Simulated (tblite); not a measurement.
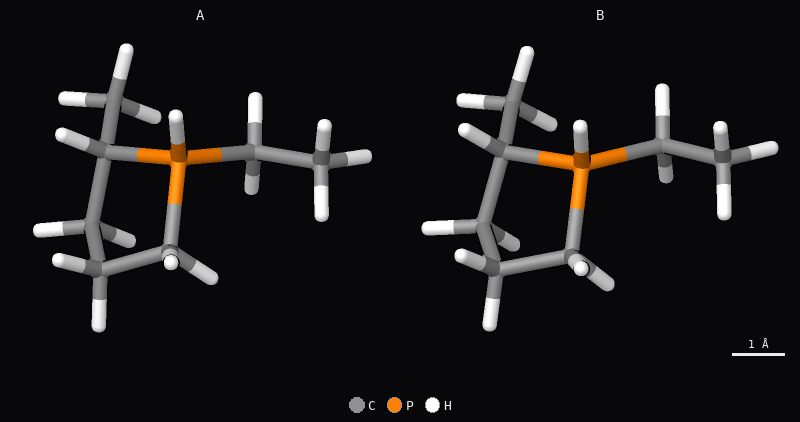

Two geometries of C₇H₁₆P (charge +1), drawn at one scale. One is the start of a relaxation, the other its converged end. A stick model, seen at a tilt.

All numbers below come from GFN2-xTB geometry optimisation, gas phase in tblite. 

Which geometry has the lower energy?

Answer. Structure B is the relaxed one. An H atom moves most after the best rigid fit: 0.37 Å. Largest moves by element: H 0.37 Å, P 0.25 Å, C 0.21 Å. Among the contacts that change: H–P 1.403 → 1.382 Å, C–H 1.107 → 1.090 Å, C–P 1.803 → 1.815 Å, C–H 1.083 → 1.095 Å. Among the angles between lasting bonds that change: C–P–C 105.3° → 116.9°, C–P–H 118.0° → 107.4°, C–P–C 103.4° → 113.2°. The energy falls by 6.68 kcal/mol in 93 geometry steps.
